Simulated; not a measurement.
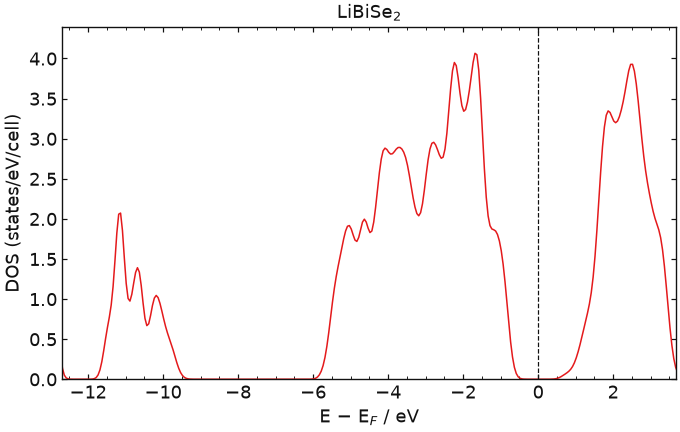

Density of states. Energies are counted from the Fermi level, put mid-gap where there is a gap. The curve is built from the levels of the k mesh with Gaussians 0.3 eV wide, which also blur the band edges.

System: LiBiSe2, space group P-1 (No. 2), 4 atoms in the cell, shear (xy) strain −3.5%.

```cif
data_structure
_symmetry_space_group_name_H-M 'P 1'
_symmetry_Int_Tables_number 1
_cell_length_a 7.0159
_cell_length_b 7.0406
_cell_length_c 7.0283
_cell_angle_alpha 34.593
_cell_angle_beta 33.581
_cell_angle_gamma 34.091
_cell_volume 97.18
loop_
_atom_site_label
_atom_site_type_symbol
_atom_site_fract_x
_atom_site_fract_y
_atom_site_fract_z
_atom_site_occupancy
Li1 Li 0.00000 0.00000 0.00000 1
Bi1 Bi 0.50000 0.50000 0.50000 1
Se1 Se 0.26109 0.24771 0.25424 1
Se2 Se 0.73891 0.75229 0.74576 1
```

DFT, r2SCAN, plane waves, PAW, no spin polarisation, 8×8×8 k mesh, 500 eV cutoff.

### Is there a gap at the Fermi level, and how wide?

There is a gap; over the k points computed it is 1.37 eV (direct among those points).

### How wide is the upper valence band?

The upper group of valence states starts about 5.0 eV under the valence-band top (which lies at −0.7 eV on this axis), with a gap beneath it; it holds about 12 electrons a cell.

Spin-orbit coupling is left out, which matters for Bi.

The r2SCAN single point behind this (4 atoms in its input) needed 29 s of wall time on 4 threads (processor not recorded). The program was a development build.
